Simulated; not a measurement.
The plutonium ion Pu⁸⁸⁺; electrons: [He] 2s2 2p1 3s1. Theory: scalar-relativistic Kohn-Sham, PBE, spin-unpolarised, spherical densities, finite nucleus (computed with the in-house radial solver).

```
Z 94
configuration [He] 2s2 2p1 3s1
relativity scalar-relativistic
functional pbe,pbe
spin unpolarised
nucleus finite rms 5.8948 fm
c 137.035999084
```

Wanted: the electron density ρ(r) on a logarithmic scale.

The density falls from 3.0×10⁶ electrons/bohr³ at the inner end (r = 0.00053 bohr) to 0.001 at r = 0.372 bohr, a common measure of the size of an atom or ion. The highest occupied orbital, 3s (⟨r⟩ = 0.128 bohr, −14.01 keV), is also the most diffuse and sets the fall-off far out: over the last part drawn ln ρ falls by 53 per bohr, against 2√(−2ε) = 64 for the pure exponential. The steps in the slope mark the shells; the radial density has its minima at 0.025 bohr.

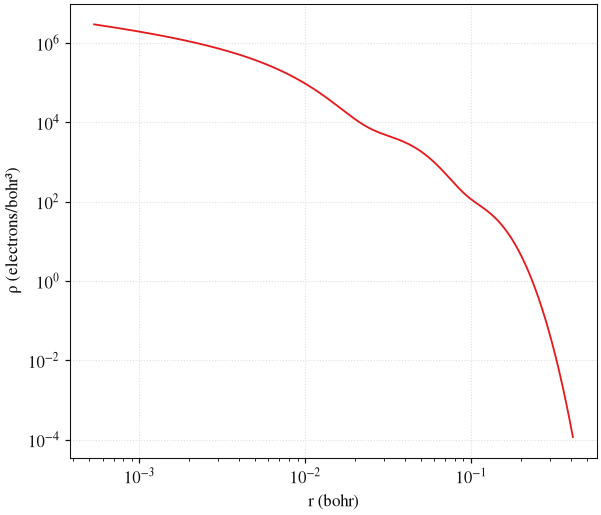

The run behind this took 0.06 s (wall time) on one thread (processor not recorded).
